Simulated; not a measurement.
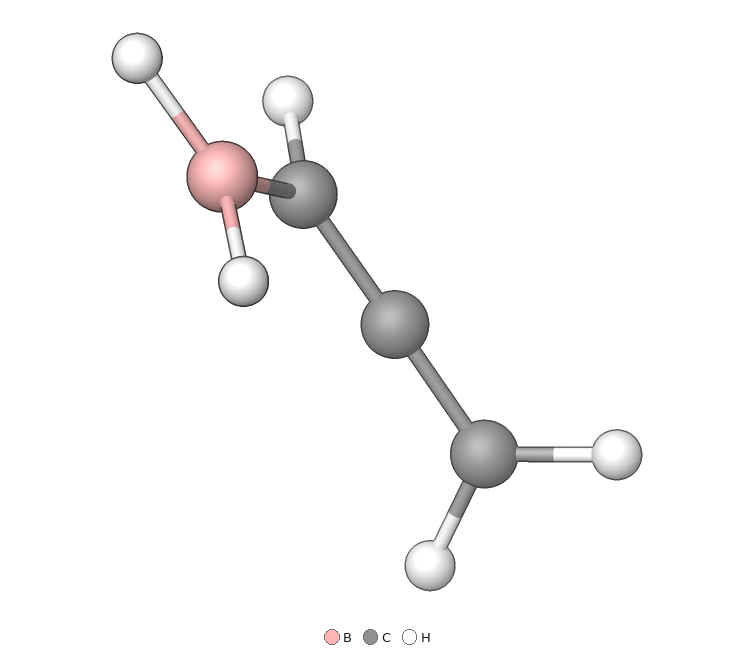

The picture shows a molecular structure as a ball-and-stick model.

Computed geometry: PBE-D4/def2-SVP optimisation. No frequency run is at hand to confirm it as a minimum.

Identify the structure.

It has 9 atoms: 3 carbon, 5 hydrogen and 1 boron (C₃H₅B). This geometry has Cs symmetry. Coordination: 1 B trigonal planar; 2 C trigonal planar; 1 C linear.

Cost: the calculation behind this (9 atoms in its input) took 24 s of wall time on 2 threads of Intel Xeon Platinum 8259CL. The host was shared with other jobs. The program was a development build.
